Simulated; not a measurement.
Run report: C2H7BFOSb, nudged elastic band (part 1 of 2)

System: C2H7BFOSb, SMILES FCCB[O][SbH2].
Method: RKS PBE0/def2-SVP.

The run did not end well. It belongs to a series of runs on one base structure; here: band between the two ends.

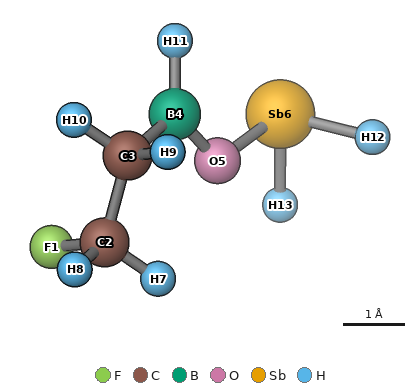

Fig. 1: The starting structure (ball-and-stick view, seen at a tilt; atoms are numbered from 1 in the order of the input). Sticks mark near contacts.

### What the run reported

- outcome: not converged
- highest image above the start (band not converged): 0.584 eV
- highest image above the end: 0.599 eV
- hardware: 2 threads of Arm Neoverse N1, 24 GiB of memory available, shared host
- wall time: 27 min (CPU time 53 min)
- peak memory: 0.4 GiB

### Diagnosis

The run did not converge: “NEB band did not converge after 29 iterations: max|band force component| = 1.18e0 eV/Å (threshold 5.0e-2); raise `neb.max_iterations` in a new run, which can start from the last band evaluated (`neb.initial_path`, with `crystal.atoms` and `neb.final_atoms` set to its first and last images), add images, or start from endpoints closer to local minima …” Its last values aren't those of a finished run.

### Input file
```yaml
crystal:
  periodic: [false, false, false]
  atoms:
    - { symbol: F, position_ang: [-0.550162, -1.871854, -1.365577] }
    - { symbol: C, position_ang: [0.657165, -1.623393, -0.746755] }
    - { symbol: C, position_ang: [0.418447, -1.216774, 0.688265] }
    - { symbol: B, position_ang: [-0.384398, 0.134165, 0.869622] }
    - { symbol: O, position_ang: [-0.341369, 1.054272, -0.110929] }
    - { symbol: Sb, position_ang: [-1.332733, 2.821837, 0.015647] }
    - { symbol: H, position_ang: [1.166687, -0.817958, -1.301883] }
    - { symbol: H, position_ang: [1.266306, -2.541298, -0.821015] }
    - { symbol: H, position_ang: [1.39266, -1.068145, 1.194707] }
    - { symbol: H, position_ang: [-0.071831, -2.035957, 1.241286] }
    - { symbol: H, position_ang: [-0.993048, 0.361341, 1.908013] }
    - { symbol: H, position_ang: [0.113544, 3.748966, 0.134284] }
    - { symbol: H, position_ang: [-1.320869, 3.019998, -1.690866] }
basis:
  gaussian: { orbitals: def2-SVP }
hamiltonian:
  xc: pbe0
neb:
  order_check: false
  images: 7
  f_tol: 0.05
  max_iterations: 29
  final_atoms:
    - { symbol: F, position_ang: [-0.24807344, -2.03517758, -1.50089444] }
    - { symbol: C, position_ang: [0.65967633, -2.09814566, -0.46224383] }
    - { symbol: C, position_ang: [0.32511511, -1.04804386, 0.57144015] }
    - { symbol: B, position_ang: [0.25469959, 0.40300991, -0.05061914] }
    - { symbol: O, position_ang: [-0.71581034, 1.24898625, 0.33625842] }
    - { symbol: Sb, position_ang: [-0.86622865, 3.13183372, -0.41135884] }
    - { symbol: H, position_ang: [1.66723275, -1.93125226, -0.88277564] }
    - { symbol: H, position_ang: [0.6256391, -3.12074438, -0.04783342] }
    - { symbol: H, position_ang: [1.12470603, -1.04053755, 1.33694908] }
    - { symbol: H, position_ang: [-0.61299993, -1.29418157, 1.09482727] }
    - { symbol: H, position_ang: [1.10224379, 0.75491827, -0.86280188] }
    - { symbol: H, position_ang: [-2.57705196, 3.13366873, -0.24729117] }
    - { symbol: H, position_ang: [-0.71874938, 3.86086599, 1.14114244] }
  initial_path:
    images:
      - { positions_ang: [[-0.550162, -1.871854, -1.365577], [0.657165, -1.623393, -0.746755], [0.418447, -1.216774, 0.688265], [-0.384398, 0.134165, 0.869622], [-0.341369, 1.054272, -0.110929], [-1.332733, 2.821837, 0.015647], [1.166687, -0.817958, -1.301883], [1.266306, -2.541298, -0.821015], [1.39266, -1.068145, 1.194707], [-0.071831, -2.035957, 1.241286], [-0.993048, 0.361341, 1.908013], [0.113544, 3.748966, 0.134284], [-1.320869, 3.019998, -1.690866]] }
      - { positions_ang: [[-0.47602402, -2.1293707, -0.98939537], [0.65462643, -1.71534897, -0.65253141], [0.43093125, -1.07038557, 0.5885517], [-0.4959678, 0.1142337, 0.63891691], [-0.48326596, 1.11858323, -0.28868921], [-1.26026921, 2.80278152, 0.17169808], [1.01920065, -1.0863776, -1.34475774], [1.37365209, -2.50321175, -0.65676321], [1.37452386, -0.78004899, 0.89023305], [0.09475122, -1.70916207, 1.28581126], [-1.22726502, 0.14206426, 1.47560432], [0.26501681, 3.50438745, 0.31140703], [-1.24951131, 3.27705546, -1.41528642]] }
      - { positions_ang: [[-0.40188604, -2.3868874, -0.61321375], [0.65208786, -1.80730494, -0.55830782], [0.44341551, -0.92399713, 0.4888384], [-0.60753759, 0.09430241, 0.40821183], [-0.62516292, 1.18289447, -0.46644941], [-1.18780543, 2.78372604, 0.32774916], [0.8717143, -1.3547972, -1.38763248], [1.48099819, -2.46512549, -0.49251141], [1.35638771, -0.49195298, 0.5857591], [0.26133344, -1.38236713, 1.33033652], [-1.46148204, -0.07721247, 1.04319564], [0.41648962, 3.2598089, 0.48853007], [-1.17815362, 3.53411292, -1.13970684]] }
      - { positions_ang: [[-0.32774806, -2.6444041, -0.23703212], [0.64954929, -1.89926091, -0.46408423], [0.45589976, -0.7776087, 0.3891251], [-0.71910739, 0.07437111, 0.17750674], [-0.76705988, 1.2472057, -0.64420962], [-1.11534164, 2.76467056, 0.48380024], [0.72422795, -1.62321679, -1.43050722], [1.58834428, -2.42703924, -0.32825962], [1.33825157, -0.20385697, 0.28128515], [0.42791567, -1.0555722, 1.37486178], [-1.69569905, -0.29648921, 0.61078695], [0.56796244, 3.01523035, 0.6656531], [-1.10679592, 3.79117038, -0.86412726]] }
      - { positions_ang: [[-0.25361008, -2.9019208, 0.1391495], [0.64701072, -1.99121688, -0.36986064], [0.46838401, -0.63122026, 0.2894118], [-0.83067718, 0.05443982, -0.05319834], [-0.90895684, 1.31151693, -0.82196982], [-1.04287786, 2.74561508, 0.63985131], [0.5767416, -1.89163639, -1.47338196], [1.69569038, -2.38895298, -0.16400782], [1.32011542, 0.08423904, -0.0231888], [0.59449789, -0.72877726, 1.41938704], [-1.92991607, -0.51576594, 0.17837827], [0.71943525, 2.7706518, 0.84277613], [-1.03543823, 4.04822784, -0.58854768]] }
      - { positions_ang: [[-0.25222592, -2.685235, -0.27086148], [0.65017712, -2.01794908, -0.39295644], [0.43256679, -0.73542616, 0.35991889], [-0.55933299, 0.14158234, -0.05255354], [-0.86067022, 1.29588426, -0.53241276], [-0.99871555, 2.84216974, 0.37704878], [0.84936438, -1.90154036, -1.32573038], [1.42817756, -2.57190083, -0.13496422], [1.27126307, -0.19695511, 0.31684567], [0.29262343, -0.87012834, 1.3382471], [-1.17187611, -0.19809489, -0.08191676], [-0.10468656, 2.86140603, 0.57025931], [-0.95626602, 4.00138738, -0.15612515]] }
      - { positions_ang: [[-0.25084176, -2.46854919, -0.68087247], [0.65334353, -2.04468127, -0.41605223], [0.39674956, -0.83963206, 0.43042598], [-0.2879888, 0.22872487, -0.05190874], [-0.81238359, 1.28025159, -0.2428557], [-0.95455325, 2.9387244, 0.11424624], [1.12198717, -1.91144433, -1.1780788], [1.16066474, -2.75484868, -0.10592062], [1.22241073, -0.47814925, 0.65688014], [-0.00925102, -1.01147942, 1.25710716], [-0.41383614, 0.11957616, -0.3422118], [-0.92880836, 2.95216027, 0.29774248], [-0.87709381, 3.95454691, 0.27629738]] }
      - { positions_ang: [[-0.2494576, -2.25186339, -1.09088345], [0.65650993, -2.07141347, -0.43914803], [0.36093234, -0.94383796, 0.50093306], [-0.01664461, 0.31586739, -0.05126394], [-0.76409697, 1.26461892, 0.04670136], [-0.91039095, 3.03527906, -0.1485563], [1.39460996, -1.9213483, -1.03042722], [0.89315192, -2.93779653, -0.07687702], [1.17355838, -0.7593434, 0.99691461], [-0.31112548, -1.15283049, 1.17596721], [0.34420382, 0.43724722, -0.60250684], [-1.75293016, 3.0429145, 0.02522566], [-0.7979216, 3.90770645, 0.70871991]] }
      - { positions_ang: [[-0.24807344, -2.03517758, -1.50089444], [0.65967633, -2.09814566, -0.46224383], [0.32511511, -1.04804386, 0.57144015], [0.25469959, 0.40300991, -0.05061914], [-0.71581034, 1.24898625, 0.33625842], [-0.86622865, 3.13183372, -0.41135884], [1.66723275, -1.93125226, -0.88277564], [0.6256391, -3.12074438, -0.04783342], [1.12470603, -1.04053755, 1.33694908], [-0.61299993, -1.29418157, 1.09482727], [1.10224379, 0.75491827, -0.86280188], [-2.57705196, 3.13366873, -0.24729117], [-0.71874938, 3.86086599, 1.14114244]] }
```

Launched with:
```bash
dft run input.yaml --threads 2 --pin off --max-ram 3072MiB --backend cpu --events-out ev --progress --plain --runs-dir out
```

### The program's output
```
Engine: dft, aarch64-unknown-linux-gnu
Functional definition: PBE0
  parameter a = 0.25
  parameter kappa = 0.804
  parameter beta = 0.06672455060314922
  exchange = (1 - a)*pbe_x(kappa = kappa, mu = beta*pi^2/3) + a*exact_x
  correlation = pbe_c(beta = beta)
1523 factors; integrals over basis functions are off by at most 3.6e-4 eV
mean field evaluation 1: about -14145.5314 eV, gradient 5.7e1 eV
mean field evaluation 2: about -14127.0374 eV, gradient 1.1e2 eV
mean field evaluation 4: about -14152.5548 eV, gradient 5.5e0 eV
mean field evaluation 8: about -14152.6822 eV, gradient 1.0e-1 eV
mean field evaluation 16: about -14152.6822 eV, gradient 1.5e-5 eV
mean field -14152.68219385 eV, -520.1014775913 hartree, gradient 1.5e-5 eV, S^2 0.000000; 0 other end points of the search recorded, 0 dependent functions left out
the calculation of the forces begins
reference -14152.68222441 eV, -520.1014787145 hartree; 32, 32 occupied and 99, 99 virtual orbitals, 1523 factors
1523 factors; integrals over basis functions are off by at most 3.6e-4 eV
mean field evaluation 32: about -14152.6966 eV, gradient 1.6e-5 eV
mean field -14152.69655177 eV, -520.1020052352 hartree, gradient 1.6e-5 eV, S^2 0.000000; 0 other end points of the search recorded, 0 dependent functions left out
[... from here on the field's lines of each further geometry are left out, up to the last ...]
NEB iter   1: max|band force component| = 9.639e3 eV/Å  barrier→ = 1225.8323 eV  barrier← = 1225.8466 eV  Δτ_max = 0.1989 Å  (249 SCF iters)
NEB iter   2: max|band force component| = 1.722e3 eV/Å  barrier→ = 311.4268 eV  barrier← = 311.4412 eV  Δτ_max = 0.1986 Å  (237 SCF iters)
NEB iter   3: max|band force component| = 1.232e3 eV/Å  barrier→ = 224.7072 eV  barrier← = 224.7215 eV  Δτ_max = 0.1940 Å  (252 SCF iters)
NEB iter   4: max|band force component| = 4.976e2 eV/Å  barrier→ = 132.7731 eV  barrier← = 132.7875 eV  Δτ_max = 0.1801 Å  (243 SCF iters)
NEB iter   5: max|band force component| = 2.752e2 eV/Å  barrier→ = 93.8666 eV  barrier← = 93.8810 eV  Δτ_max = 0.2000 Å  (238 SCF iters)
NEB iter   6: max|band force component| = 2.352e2 eV/Å  barrier→ = 99.0473 eV  barrier← = 99.0616 eV  Δτ_max = 0.1017 Å  (231 SCF iters)
NEB iter   7: max|band force component| = 1.890e2 eV/Å  barrier→ = 81.3111 eV  barrier← = 81.3255 eV  Δτ_max = 0.0511 Å  (223 SCF iters)
NEB iter   8: max|band force component| = 1.632e2 eV/Å  barrier→ = 71.8782 eV  barrier← = 71.8925 eV  Δτ_max = 0.0252 Å  (223 SCF iters)
NEB iter   9: max|band force component| = 1.394e2 eV/Å  barrier→ = 62.8967 eV  barrier← = 62.9110 eV  Δτ_max = 0.0505 Å  (213 SCF iters)
NEB iter  10: max|band force component| = 1.085e2 eV/Å  barrier→ = 51.0113 eV  barrier← = 51.0256 eV  Δτ_max = 0.1008 Å  (227 SCF iters)
NEB iter  11: max|band force component| = 7.220e1 eV/Å  barrier→ = 35.5711 eV  barrier← = 35.5854 eV  Δτ_max = 0.2000 Å  (219 SCF iters)
NEB iter  12: max|band force component| = 3.571e1 eV/Å  barrier→ = 16.0866 eV  barrier← = 16.1010 eV  Δτ_max = 0.2000 Å  (216 SCF iters)
NEB iter  13: max|band force component| = 1.967e1 eV/Å  barrier→ = 7.8387 eV  barrier← = 7.8530 eV  Δτ_max = 0.2000 Å  (220 SCF iters)
NEB iter  14: max|band force component| = 1.336e1 eV/Å  barrier→ = 3.2673 eV  barrier← = 3.2817 eV  Δτ_max = 0.2000 Å  (214 SCF iters)
NEB iter  15: max|band force component| = 6.090e0 eV/Å  barrier→ = 2.8715 eV  barrier← = 2.8859 eV  Δτ_max = 0.2000 Å  (217 SCF iters)
NEB iter  16: max|band force component| = 2.677e0 eV/Å  barrier→ = 2.5520 eV  barrier← = 2.5664 eV  Δτ_max = 0.2000 Å  (220 SCF iters)
NEB iter  17: max|band force component| = 4.192e0 eV/Å  barrier→ = 2.7938 eV  barrier← = 2.8082 eV  Δτ_max = 0.1015 Å  (215 SCF iters)
NEB iter  18: max|band force component| = 2.449e0 eV/Å  barrier→ = 2.5544 eV  barrier← = 2.5688 eV  Δτ_max = 0.2000 Å  (215 SCF iters)
NEB iter  19: max|band force component| = 1.328e0 eV/Å  barrier→ = 2.2925 eV  barrier← = 2.3068 eV  Δτ_max = 0.1915 Å  (214 SCF iters)
NEB iter  20: max|band force component| = 1.001e0 eV/Å  barrier→ = 2.1333 eV  barrier← = 2.1476 eV  Δτ_max = 0.2000 Å  (214 SCF iters)
NEB iter  21: max|band force component| = 9.111e-1 eV/Å  barrier→ = 1.9568 eV  barrier← = 1.9711 eV  Δτ_max = 0.2000 Å  (216 SCF iters)
NEB iter  22: max|band force component| = 1.094e0 eV/Å  barrier→ = 1.8147 eV  barrier← = 1.8290 eV  Δτ_max = 0.1998 Å  (213 SCF iters)
NEB iter  23: max|band force component| = 1.268e0 eV/Å  barrier→ = 1.7085 eV  barrier← = 1.7228 eV  Δτ_max = 0.1009 Å  (214 SCF iters)
NEB iter  24: max|band force component| = 1.423e0 eV/Å  barrier→ = 1.5321 eV  barrier← = 1.5464 eV  Δτ_max = 0.1014 Å  (212 SCF iters)
NEB iter  25: max|band force component| = 9.496e-1 eV/Å  barrier→ = 1.2475 eV  barrier← = 1.2618 eV  Δτ_max = 0.2000 Å  (215 SCF iters)
NEB iter  26: max|band force component| = 9.524e-1 eV/Å  barrier→ = 1.1647 eV  barrier← = 1.1791 eV  Δτ_max = 0.2000 Å  (199 SCF iters)
NEB iter  27: max|band force component| = 9.313e-1 eV/Å  barrier→ = 1.1542 eV  barrier← = 1.1685 eV  Δτ_max = 0.1990 Å  (213 SCF iters)
NEB iter  28: max|band force component| = 1.201e0 eV/Å  barrier→ = 0.8964 eV  barrier← = 0.9108 eV  Δτ_max = 0.1979 Å  (211 SCF iters)
the calculation of the forces begins
reference -14152.45229675 eV, -520.0930290289 hartree; 32, 32 occupied and 99, 99 virtual orbitals, 1523 factors
these checks for a lower state are left out or cut short: starts, cluster_reference, orbital_swaps, neighbouring_geometries, increment
1523 factors; integrals over basis functions are off by at most 4.1e-4 eV
mean field -14152.61637037 eV, -520.0990586232 hartree, gradient 1.9e-5 eV, S^2 0.000000; 0 other end points of the search recorded, 0 dependent functions left out
the calculation of the forces begins
reference -14152.61640089 eV, -520.0990597446 hartree; 32, 32 occupied and 99, 99 virtual orbitals, 1523 factors
NEB iter  29: max|band force component| = 1.177e0 eV/Å  barrier→ = 0.5843 eV  barrier← = 0.5987 eV  Δτ_max = 0.2000 Å  (203 SCF iters)
```

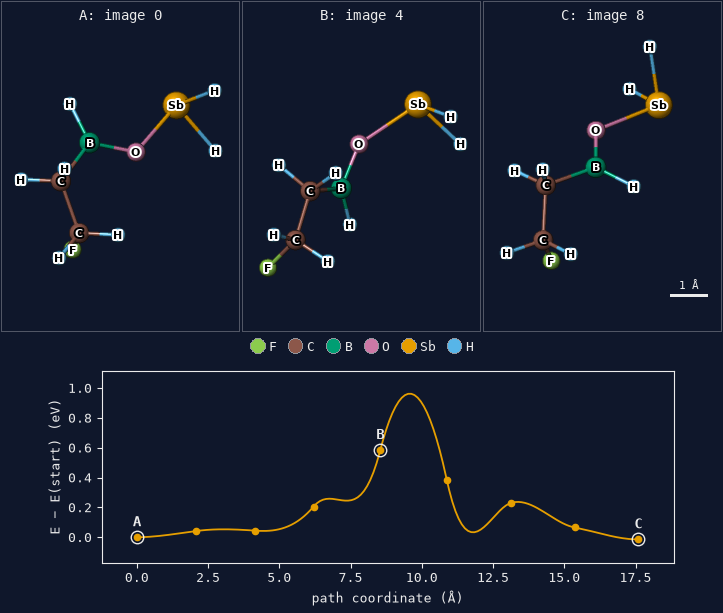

Fig. 2: Images of the last band (counted from 0; ball-and-stick, seen at a tilt) above the energy along the path; the line is a cubic interpolation that uses the forces. The highest image is number 4, 0.584 eV above the start and 0.599 eV above the end; the end lies 0.014 eV below the start. The path is 17.60 Å long. The band had not converged after 29 iterations.
